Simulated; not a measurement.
# What MgSnO3 (model cell, started as cubic perovskite with Sn in the octahedra) distorts into, part 2 of 2

Aim: this structure of MgSnO3 (model cell, started as cubic perovskite with Sn in the octahedra) is to be tested for unstable modes, and one is followed downhill.

DFT PBEsol, scalar-relativistic, plane waves, PAW; PAW set soft_1.

So far, highest frequency on the path or at a solved wavevector (cm⁻¹): step 2 (the dispersion) 891. Also lowest frequency on the path (cm⁻¹): step 2 -325.

The structure was built from a prototype and need not be the compound's stable phase.

## Step 5: Energy along the mode, all amplitudes (two of the runs are shown above)

An imaginary frequency means negative curvature, so the energy should fall and then rise again as anharmonic terms take over.

Numbers from this step:

| Item | Value |
| --- | --- |
| depth at the lowest point sampled | 389.1 meV/atom |
| largest atomic shift at that point | 0.6 Å |

Energy from the parent against largest atomic shift:

```
largest atomic shift (Å)  energy from the parent (meV/atom)
                   0.000                                  0
                   0.040                              -2.98
                   0.080                              -11.8
                   0.140                              -35.2
                   0.220                              -82.6
                   0.320                               -160
                   0.450                               -274
                   0.600                               -389
```

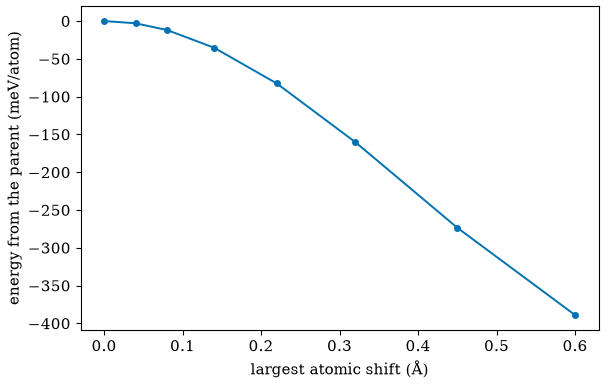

Energy from the parent, plotted against largest atomic shift.

Displacement at unit largest shift by atom:

```
atom   x (Å)   y (Å)   z (Å)   size
 Mg1   0.000   0.000   0.000  0.000
 Mg2   0.000   0.000   0.000  0.000
 Sn3   0.000   0.000   0.000  0.000
 Sn4   0.000   0.000   0.000  0.000
  O5  -0.707  -0.707   0.000  1.000
  O6   0.707   0.707   0.000  1.000
  O7   0.707   0.000   0.707  1.000
  O8  -0.707   0.000  -0.707  1.000
  O9   0.000  -0.707   0.707  1.000
 O10   0.000   0.707  -0.707  1.000
```

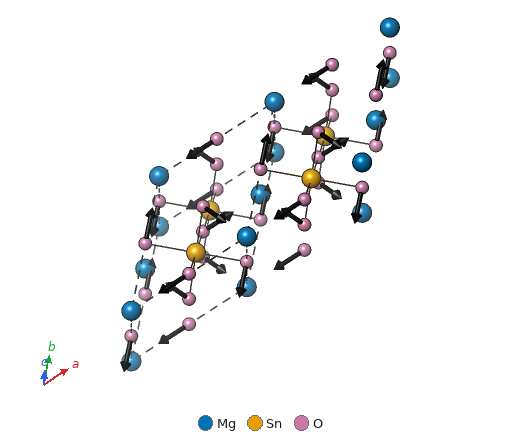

Displacement at unit largest shift as arrows, the longest 1.000 Å. 2×1×1 cells are drawn. Some periodic images of atoms are drawn too.

The lowest of the steps tried is the last one, at 0.6 Å, 389 meV/atom below the parent; the bottom of the well need not coincide with a step.

## Step 6: Relaxation from the frozen mode

Starting from the lowest point found, all atoms and the cell are let go, so that strain and other modes of the same symmetry can join in.

input.yaml

```yaml
crystal:
  lattice:
    - [3.9858775945, 3.9858775945, 0.0]
    - [3.9858775945, 0.0, 3.9858775945]
    - [3.9858775945, 0.0, -3.9858775945]
  atoms:
    - { symbol: Mg, position: [0.0, 0.0, 0.0] }
    - { symbol: Mg, position: [0.0, 0.5, 0.5] }
    - { symbol: Sn, position: [0.5, 0.25, 0.75] }
    - { symbol: Sn, position: [0.5, 0.75, 0.25] }
    - { symbol: O, position: [0.3935581792, 0.0, 0.0] }
    - { symbol: O, position: [0.6064418208, 0.5, 0.5] }
    - { symbol: O, position: [0.0, 0.6064418208, 0.0] }
    - { symbol: O, position: [0.0, -0.1064418208, 0.5] }
    - { symbol: O, position: [0.3935581792, 0.1064418208, 0.5] }
    - { symbol: O, position: [0.6064418208, 0.3935581792, 0.0] }
kpoints:
  mp_grid: { grid: [6, 6, 6] }
hamiltonian:
  xc: pbesol
  pseudopotentials: { kind: paw, paw: { folder: soft_1 }, xc_functional: pbe }
scf:
  occupations: { method: fixed }
output:
  forces: true
  stress: true
  eigenvalues: true
relax:
  adjacent_minimum: "off"
  f_tol: 0.002
  max_steps: 120
  cell: { stress_tol: 0.03 }
```

Started as:

```bash
> dft run input.yaml --threads 8 --pin off --max-ram 16384MiB --backend cpu --events-out ev --progress --plain --runs-dir out
```

Numbers of over 12 decimals in the logs are rounded to 6 here.

The log of the run:

```text
[...]
Crystal: 10 atoms, lattice volume = 126.649 Å³
Basis set: ecut = 420 eV, 2445 PW (Γ), exchange–correlation on 80×80×80 points (8 copies of the dense FFT grid, shifted against one another)
Bands: 52, of which v1, the nominal top of the filled ones, is band 42 counted from 1 (41 counted from 0)
Symmetry: 12 space group operations
[...]
k-points: 32 of 216
[...]
SCF iter   1: F=—  HF=-19093.251614 eV  |F-HF|=—  |Δ(HF+E_count)|=         —  Δρ=6.28e-2  dr2=3.15e0  ethr=3.10e-3  ⟨swp⟩=4.1  Hψ=6266  notcnv=0  defer=241
[...]
SCF iter   8: F=-19092.781258 eV  HF=-19092.781257 eV  |F-HF|=9.27e-9  |Δ(HF+E_count)|=   1.85e-7  Δρ=5.10e-6  dr2=3.18e-8  ethr=1.19e-10  ⟨swp⟩=13.1  Hψ=9278  notcnv=0
SCF 1 converged in 8 iterations: F = -19092.781258 eV  dr2 = 3.18e-8
[...]
relax step   1: F+E_penalty+E_count = -19092.78125751 eV  Δ(F+E_penalty+E_count) = +0.000e0 eV  max|allowed force component| = 7.365e-1 eV/Å  Δτ_max = 0.0000 Å  P = -12.104 GPa  Ω = 126.649 Å³  (8 SCF iters, dr2 threshold 1.00e-7 eV, accepted)
Crystal: 10 atoms, lattice volume = 117.264 Å³
Basis set: ecut = 420 eV, 2265 PW (Γ), exchange–correlation on 80×80×80 points (8 copies of the dense FFT grid, shifted against one another)
[...]
iter 1 solved again at ethr=1.54e-4 eV; its pass at ethr=3.10e-3 eV (dr2=1.29e-1 eV) is discarded
[...]
SCF iter   6: F=-19093.725628 eV  HF=-19093.725628 eV  |F-HF|=7.82e-8  |Δ(HF+E_count)|=   5.26e-6  Δρ=1.56e-5  dr2=1.76e-7  ethr=1.19e-9  ⟨swp⟩=12.7  Hψ=10278  notcnv=0
SCF 2 converged in 6 iterations: F = -19093.725628 eV  dr2 = 1.76e-7
relax step   2: F+E_penalty+E_count = -19093.72562782 eV  Δ(F+E_penalty+E_count) = -9.444e-1 eV  max|allowed force component| = 5.925e-1 eV/Å  Δτ_max = 0.0777 Å  P = -2.721 GPa  Ω = 117.264 Å³  energy of the carried Pulay correction = +2.117e-2 eV  (6 SCF iters, dr2 threshold 1.00e-6 eV, accepted)
Crystal: 10 atoms, lattice volume = 111.744 Å³
Basis set: ecut = 420 eV, 2187 PW (Γ), exchange–correlation on 80×80×80 points (8 copies of the dense FFT grid, shifted against one another)
[...]
SCF iter   6: F=-19093.846909 eV  HF=-19093.846909 eV  |F-HF|=2.29e-7  |Δ(HF+E_count)|=   3.25e-6  Δρ=2.44e-5  dr2=5.24e-7  ethr=1.19e-9  ⟨swp⟩=12.8  Hψ=10889  notcnv=0
SCF 3 converged in 6 iterations: F = -19093.846909 eV  dr2 = 5.24e-7
relax step   3: F+E_penalty+E_count = -19093.84690940 eV  Δ(F+E_penalty+E_count) = -1.213e-1 eV  max|allowed force component| = 4.297e-1 eV/Å  Δτ_max = 0.1172 Å  P = +7.442 GPa  Ω = 111.744 Å³  energy of the carried Pulay correction = +3.441e-2 eV  (6 SCF iters, dr2 threshold 1.00e-6 eV, accepted)
[...]
relax step   4: F+E_penalty+E_count = -19094.05481928 eV  Δ(F+E_penalty+E_count) = -2.079e-1 eV  max|allowed force component| = 1.411e-1 eV/Å  Δτ_max = 0.0487 Å  P = -0.349 GPa  Ω = 115.466 Å³  energy of the carried Pulay correction = +2.542e-2 eV  (6 SCF iters, dr2 threshold 1.00e-6 eV, accepted)
[...]
relax step   5: F+E_penalty+E_count = -19094.06752681 eV  Δ(F+E_penalty+E_count) = -1.271e-2 eV  max|allowed force component| = 2.848e-3 eV/Å  Δτ_max = 0.0161 Å  P = +0.008 GPa  Ω = 115.281 Å³  energy of the carried Pulay correction = +2.586e-2 eV  (5 SCF iters, dr2 threshold 1.00e-6 eV, accepted)
[...]
relax step   6: F+E_penalty+E_count = -19094.06743870 eV  Δ(F+E_penalty+E_count) = +8.811e-5 eV  max|allowed force component| = 1.637e-3 eV/Å  Δτ_max = 0.0007 Å  P = -0.017 GPa  Ω = 115.323 Å³  energy of the carried Pulay correction = +2.576e-2 eV  (5 SCF iters, dr2 threshold 1.29e-8 eV, accepted)
[...]
relax step   7: F+E_penalty+E_count = -19094.06749819 eV  Δ(F+E_penalty+E_count) = -5.949e-5 eV  max|allowed force component| = 1.829e-5 eV/Å  Δτ_max = 0.0003 Å  P = -0.001 GPa  Ω = 115.302 Å³  energy of the carried Pulay correction = +2.581e-2 eV  (4 SCF iters, dr2 threshold 8.75e-9 eV, accepted)
[...]
relax step   8: F+E_penalty+E_count = -19094.05424233 eV  Δ(F+E_penalty+E_count) = +1.326e-2 eV  max|allowed force component| = 2.388e-4 eV/Å  Δτ_max = 0.0000 Å  P = -0.258 GPa  Ω = 115.302 Å³  stress off target by 3.04e-1 GPa  SCF on the basis re-selected at this cell (its energy is not comparable with the rows above)  (6 SCF iters)
[...]
relax step   9: F+E_penalty+E_count = -19094.05475772 eV  Δ(F+E_penalty+E_count) = -5.154e-4 eV  max|allowed force component| = 2.249e-4 eV/Å  Δτ_max = 0.0000 Å  P = +0.008 GPa  Ω = 115.141 Å³  energy of the carried Pulay correction = +3.748e-4 eV  (4 SCF iters, dr2 threshold 2.30e-7 eV, accepted)
[...]
SCF iter   5: F=-19094.054426 eV  HF=-19094.054426 eV  |F-HF|=7.28e-12  |Δ(HF+E_count)|=  5.09e-11  Δρ=6.44e-8  dr2=2.33e-12  ethr=1.00e-12  ⟨swp⟩=13.0  Hψ=9321  notcnv=0
SCF 10 converged in 5 iterations: F = -19094.054426 eV  dr2 = 2.33e-12
relax step  10: F+E_penalty+E_count = -19094.05442606 eV  Δ(F+E_penalty+E_count) = +3.317e-4 eV  max|allowed force component| = 2.167e-4 eV/Å  Δτ_max = 0.0000 Å  P = +0.003 GPa  Ω = 115.141 Å³  stress off target by 3.67e-3 GPa  SCF on the basis re-selected at this cell (its energy is not comparable with the rows above)  (5 SCF iters)
[...]
SCF converged after 5 iterations
Free energy (F): -19094.054426 eV
[...]
Internal energy: -19094.054426 eV  (E = F + TS)
E sigma→0 (E₀):  -19094.054426 eV
Fermi energy:    8.061199 eV
[...]
--- Forces (eV/Å), atoms counted from 1 ---
  atom   1  Mg    -0.00000000    -0.00000000     0.00000000
  atom   2  Mg     0.00000000     0.00000000    -0.00000000
  atom   3  Sn    -0.00000000     0.00000000     0.00000000
  atom   4  Sn     0.00000000     0.00000000     0.00000000
  atom   5  O     -0.00021674    -0.00021674    -0.00000000
  atom   6  O      0.00021674     0.00021674     0.00000000
  atom   7  O      0.00021674     0.00000000     0.00021674
  atom   8  O     -0.00021674    -0.00000000    -0.00021674
  atom   9  O     -0.00000000    -0.00021674     0.00021674
  atom  10  O      0.00000000     0.00021674    -0.00021674
  max |Σ_I F_I| component: 3.42e-18 eV/Å
--- Stress (GPa, compression-positive) ---
        0.003188       0.000481       0.000481
        0.000481       0.003188      -0.000481
        0.000481      -0.000481       0.003188
  P = ⅓ Tr σ = 0.0032 GPa (0.032 kbar)
--- Band table (eV; the first three rows and the last of 32) ---
  k-point 0: bands = [... 38 lower, 7.7095, 7.7834, 7.7834, 8.0436, 10.2696, 15.0960, 15.2435, 16.3523, ... 6 higher]
  k-point 1: bands = [... 38 lower, 7.5574, 7.5574, 7.9064, 7.9064, 10.9119, 14.8816, 15.3028, 16.3729, ... 6 higher]
  k-point 2: bands = [... 38 lower, 7.5325, 7.5325, 7.7406, 7.7406, 12.0478, 14.2117, 15.5538, 16.3129, ... 6 higher]
  k-point 31: bands = [... 38 lower, 7.5290, 7.5290, 7.8540, 7.8540, 13.4425, 13.4425, 15.4384, 15.4384, ... 6 higher]
--- Relaxed structure (8 steps of the walk, 8 accepted, 2 SCFs on fresh bases) ---
  F+E_penalty+E_count = -19094.05442606 eV   max|allowed force component| = 2.167e-4 eV/Å   (the final SCF, on the basis selected at the relaxed cell)
  cell:  # Å, volume = 115.1408 Å³
    - [3.798929, 3.798929, 1.3877787807814457e-17]
    - [3.798929, 1.3877787807814457e-17, 3.798929]
    - [3.925721, -0.126791, -3.925721]
  atoms:
    - { symbol: Mg, position: [6.963479173050391e-19, 0, -5.222609379787816e-19] }
    - { symbol: Mg, position: [2.8731357570865868e-18, 0.5, 0.500000] }
    - { symbol: Sn, position: [0.5, 0.250000, 0.75] }
    - { symbol: Sn, position: [0.500000, 0.75, 0.25] }
    - { symbol: O, position: [0.364831, 2.2955226721650742e-18, -2.1518820146967156e-18] }
    - { symbol: O, position: [0.635169, 0.500000, 0.500000] }
    - { symbol: O, position: [0.0, 0.635169, 0.0] }
    - { symbol: O, position: [5.204170427930421e-18, -0.135169, 0.5] }
    - { symbol: O, position: [0.364831, 0.135169, 0.5] }
    - { symbol: O, position: [0.635169, 0.364831, 0.0] }
```

Run time: 20 s. Hardware: 8 threads of Arm Neoverse V2, shared host; peak memory 0.68 GiB; 2.4 min of CPU time.

Step by step:

```
step  energy less that of the first step (eV)  largest force component (eV/Å)  pressure (GPa)  volume (Å³)
   1                                   0.0000                          0.7365          -12.10       126.65
   2                                  -0.9444                          0.5925           -2.72       117.26
   3                                  -1.0657                          0.4297            7.44       111.74
   4                                  -1.2736                          0.1411           -0.35       115.47
   5                                  -1.2863                          0.0028            0.01       115.28
   6                                  -1.2862                          0.0016           -0.02       115.32
   7                                  -1.2862                          0.0000            0.00       115.30
  8*                                  -1.2730                          0.0002           -0.26       115.30
   9                                  -1.2735                          0.0002            0.01       115.14
 10*                                  -1.2732                          0.0002            0.00       115.14
```

Relaxation steps marked * repeat the geometry before them on a plane-wave basis chosen anew for their cell, so energy and pressure can jump there.

The run keeps the 12 symmetry operations that it works with, so distortions that break them were not tested.

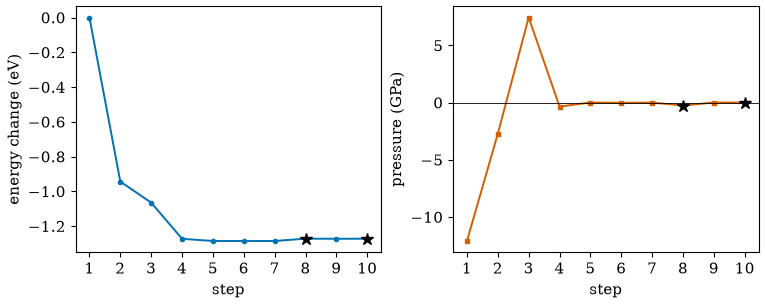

Energy and pressure along the relaxation. Stars mark steps on a basis chosen anew.

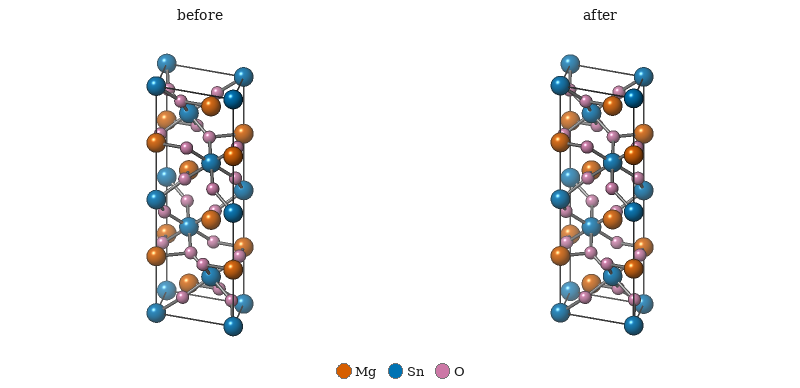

Before and after, at one scale. Bonds to atoms that aren't drawn are left out.

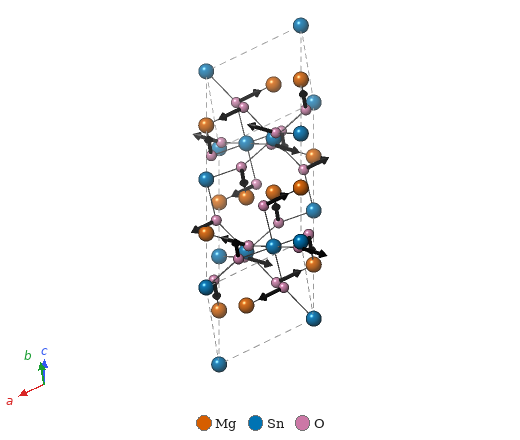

Displacements in the relaxation, exaggerated, measured against the changing cell; the longest in the cell stands for 0.15 Å. Bonds to atoms that aren't drawn are left out. Some periodic images of atoms are drawn too.

```
conventional cell, symmetrised  before   after  change
                         a (Å)   5.637   5.372  -4.7 %
                         b (Å)   5.637   5.372  -4.7 %
                         c (Å)  13.807  13.819  +0.1 %
              volume (Å³/atom)   12.66   11.51  -9.1 %
```

The atoms that moved most (Å, as changes of fractional coordinates times the final cell):

```
atom      dx      dy      dz  length
  O7   0.109   0.000   0.109   0.154
  O8  -0.109   0.000  -0.109   0.154
  O6   0.109   0.109   0.000   0.154
  O9   0.000  -0.109   0.109   0.154
  O5  -0.109  -0.109   0.000   0.154
 O10   0.000   0.109  -0.109   0.154
```

The relaxed structure:

```cif
data_structure
_symmetry_space_group_name_H-M 'P 1'
_symmetry_Int_Tables_number 1
_cell_length_a 5.3725
_cell_length_b 5.3725
_cell_length_c 5.5533
_cell_angle_alpha 90.000
_cell_angle_beta 61.071
_cell_angle_gamma 60.000
_cell_volume 115.14
loop_
_atom_site_label
_atom_site_type_symbol
_atom_site_fract_x
_atom_site_fract_y
_atom_site_fract_z
_atom_site_occupancy
Mg1 Mg 0.00000 0.00000 0.00000 1
Mg2 Mg 0.00000 0.50000 0.50000 1
Sn3 Sn 0.50000 0.25000 0.75000 1
Sn4 Sn 0.50000 0.75000 0.25000 1
O5 O 0.36483 0.00000 0.00000 1
O6 O 0.63517 0.50000 0.50000 1
O7 O 0.00000 0.63517 0.00000 1
O8 O 0.00000 0.86483 0.50000 1
O9 O 0.36483 0.13517 0.50000 1
O10 O 0.63517 0.36483 0.00000 1
```

This step gave:

```yaml
pressure: 0.003188 GPa
gap_on_the_k_mesh: 2.208 eV
volume_per_atom: 11.51 Å³
```

The distorted start has space group R-3c; the relaxation ends in R-3c.

## Step 7: The new phase in its own primitive cell

The relaxed structure is symmetrised, reduced to its primitive cell and relaxed tightly, as its phonons need.

input.yaml, the sections that differ from step 6:

```yaml
crystal:
  lattice:
    - [2.6862485189, 1.5509063055, 4.6062347722]
    - [-2.6862485189, 1.5509063055, 4.6062347722]
    - [0.0, -3.101812611, 4.6062347722]
  atoms:
    - { symbol: Mg, position: [0.75, 0.75, 0.75] }
    - { symbol: Mg, position: [0.25, 0.25, 0.25] }
    - { symbol: Sn, position: [0.5, 0.5, 0.5] }
    - { symbol: Sn, position: [0.0, 0.0, 0.0] }
    - { symbol: O, position: [0.1148311513, 0.75, 0.3851688487] }
    - { symbol: O, position: [0.8851688487, 0.25, 0.6148311513] }
    - { symbol: O, position: [0.3851688487, 0.1148311513, 0.75] }
    - { symbol: O, position: [0.6148311513, 0.8851688487, 0.25] }
    - { symbol: O, position: [0.25, 0.6148311513, 0.8851688487] }
    - { symbol: O, position: [0.75, 0.3851688487, 0.1148311513] }
relax:
  adjacent_minimum: "off"
  f_tol: 0.001
  max_steps: 60
  cell: { stress_tol: 0.01 }
# kpoints, hamiltonian, scf, output: as in step 6
```

The log of the run:

```text
[...]
Crystal: 10 atoms, lattice volume = 115.141 Å³
Basis set: ecut = 420 eV, 2235 PW (Γ), exchange–correlation on 80×80×80 points (8 copies of the dense FFT grid, shifted against one another)
Bands: 52, of which v1, the nominal top of the filled ones, is band 42 counted from 1 (41 counted from 0)
Symmetry: 12 space group operations
[...]
k-points: 32 of 216
[...]
- { symbol: Sn, position: [0.5, 0.5, 0.500000] }
    - { symbol: Sn, position: [0.0, 0.0, 0.0] }
    - { symbol: O, position: [0.114831, 0.75, 0.385169] }
    - { symbol: O, position: [0.885169, 0.25, 0.6148311513] }
    - { symbol: O, position: [0.3851688487, 0.114831, 0.750000] }
    - { symbol: O, position: [0.6148311513, 0.885169, 0.25] }
    - { symbol: O, position: [0.25, 0.6148311513, 0.8851688487] }
    - { symbol: O, position: [0.75, 0.385169, 0.114831] }
[key lines of the parts left out:]
SCF converged after 6 iterations
Free energy (F): -19094.054425 eV
Fermi energy:    8.061199 eV
P = ⅓ Tr σ = 0.0032 GPa (0.032 kbar)
```

Elapsed: 4.5 s, on 8 threads; peak memory 0.64 GiB; 31 s of CPU time.

Little changed from the start: no atom moved by 0.005 Å and no cell edge by 0.1 %.

Numbers from this step:

```yaml
pressure: 0.003192 GPa
direct_gap_on_mesh: 2.226 eV
```

The largest force component left is 0.31 meV/Å and the pressure is 0.003 GPa, within the tolerances set. The cell now holds 11.51 Å³/atom.

## Step 8: Outcome

| Property | Result |
| --- | --- |
| unstable mode of the parent | q = (-0.5, -0.5, -0.5), 326i cm⁻¹ |
| depth at the lowest point sampled | 389 meV/atom |
| largest atomic shift at that point | 0.6 Å |
| space group reached (within 0.01 Å) | R-3c |
| energy gained over the parent (first relaxation, on the mesh of the frozen mode) | 516 meV/atom |
| volume per atom, phase reached | 11.5 Å³ |
| gap on the k-mesh, phase reached | 2.21 eV |

In words: Along this mode the structure falls into R-3c, 516 meV/atom below the parent. At the parent's cell the well is 389.1 meV/atom deep on the steps tried, with its lowest point at a shift of 0.6 Å. That is the last step tried, so the steps alone don't bracket the bottom of the well. Relaxing atoms and cell changes the gain by +127.32 meV/atom against the lowest step (energies at zero smearing). The modes of the phase reached were not computed on this path. Of the 4 patterns followed to their end from this parent, this one reaches the lowest energy. Each path keeps the symmetry of its pattern, so a lower phase may lie along a pattern not tried. The q mesh stands for a supercell only 8.0 Å across, so branches between the solved wavevectors are rough. Spin-orbit coupling is left out, which can matter for the heavy elements here. The PAW files were made for PBE and serve the other functionals too. The starting cell was built on a prototype and not taken from a measurement, so the phase need not exist.

[Logs are printed without paths, hosts, clocks, repeated set-up lines and the standing remarks that a program may print on its own settings, such as how far it seeks lower states.]

[Hosts, paths, dates, database ids (printed as entryN), source tags and the programs' standing remarks are cut or masked in the printed files.]
